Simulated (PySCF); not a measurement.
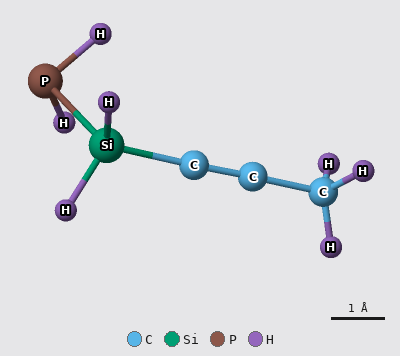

Starting structure of C₃H₇PSi. Style: ball-and-stick. Shown from a free direction.

The start comes from GFN2-xTB. Its atoms were then displaced at random by about 0.01 Å.

Theory: PBE0-D3(BJ)/def2-SVP geometry optimisation, gas phase in PySCF.

```xyz
12

C     2.6384    0.2833   -0.3346
C     1.2766   -0.0061    0.1133
C     0.1529   -0.2712    0.4993
Si   -1.5395   -0.6106    0.9921
P    -3.0189    0.2231   -0.5184
H     2.5665    0.9123   -1.2509
H     3.1623    0.8685    0.4271
H     3.1799   -0.6050   -0.5533
H    -1.7875   -2.0576    1.0624
H    -1.8548    0.0306    2.2923
H    -2.3482   -0.2568   -1.6026
H    -2.3879    1.4613   -0.5916
```

Where does the relaxation end?

Over 4 geometry steps the energy falls by 3.03 kcal/mol. The largest move after the best rigid fit is that of H6, 0.088 Å. By element the largest moves are H 0.088 Å, P 0.080 Å, C 0.047 Å, Si 0.038 Å. Near-neighbour distances that change, for instance: P5–H11 1.362 → 1.428 Å, C1–H8 1.063 → 1.101 Å, P5–H12 1.392 → 1.429 Å, C3–Si4 1.795 → 1.824 Å. Among the angles between lasting bonds that change: C2–C1–H6 107.7° → 111.0°. Cost: 39 s on 1 thread of Arm Neoverse N1, on a shared host.

Step by step:

```csv
step,"E − E(0), kcal/mol"
0,0.00
1,-2.82
2,-3.01
3,-3.03
4,-3.03
```

Final geometry:

```xyz
12

C     2.6512    0.2977   -0.3277
C     1.2967    0.0051    0.1007
C     0.1586   -0.2410    0.4640
Si   -1.5596   -0.5897    0.9674
P    -3.0942    0.2117   -0.4942
H     2.6521    0.9247   -1.2332
H     3.2046    0.8359    0.4576
H     3.2013   -0.6282   -0.5556
H    -1.7680   -2.0644    1.0725
H    -1.8367    0.0334    2.2957
H    -2.4023   -0.3047   -1.6319
H    -2.4641    1.4913   -0.5803
```

After the run, drawn alike:

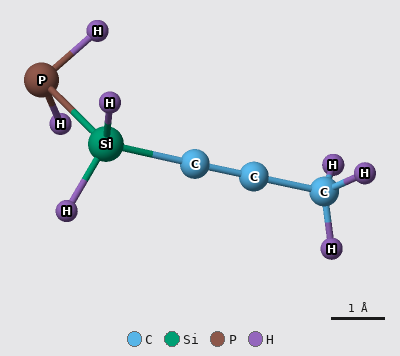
